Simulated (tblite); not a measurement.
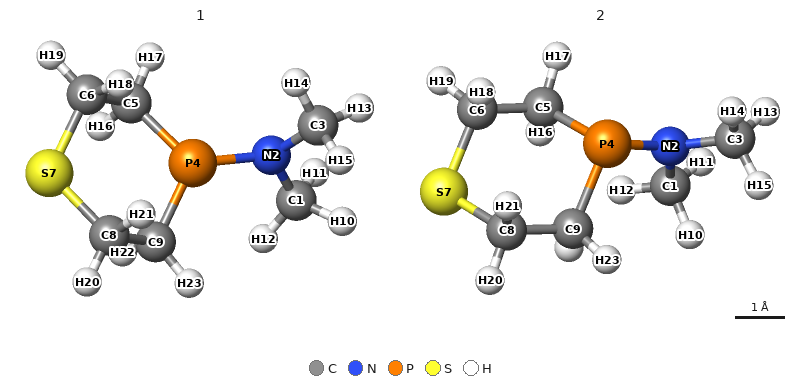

Two geometries of C$_{6}$H$_{14}$NPS, drawn at one scale. One is the start of a relaxation, the other its converged end. The picture is a ball-and-stick view, seen at a tilt.

Theory: GFN2-xTB geometry optimisation, gas phase (tblite 0.8.0). 

Question: Which one is relaxed?

Answer: Structure 2 is the relaxed one. The energy falls by 57.6 kcal/mol in 124 geometry steps. The largest move after the best rigid fit is that of H12, 1.33 Å. Largest moves by element: H 1.33 Å, P 0.88 Å, S 0.76 Å, C 0.68 Å, N 0.26 Å. Among the contacts that change: P4–S7 3.126 → 3.511 Å, P4–C9 1.804 → 1.879 Å, C1–N2 1.413 → 1.448 Å, C3–H13 1.128 → 1.093 Å. Bond angles that change, for instance: N2–P4–C5 119.2° → 99.6°, N2–P4–C9 121.5° → 104.8°, C5–P4–C9 110.2° → 96.1°. Groups turn about C1–N2 by about 30°.

The GFN2-xTB geometry optimisation behind this (23 atoms in its input) took 2 s of wall time on one thread of Intel Xeon Platinum 8259CL, with a peak memory of 0.18 GiB. The host was shared with other jobs.
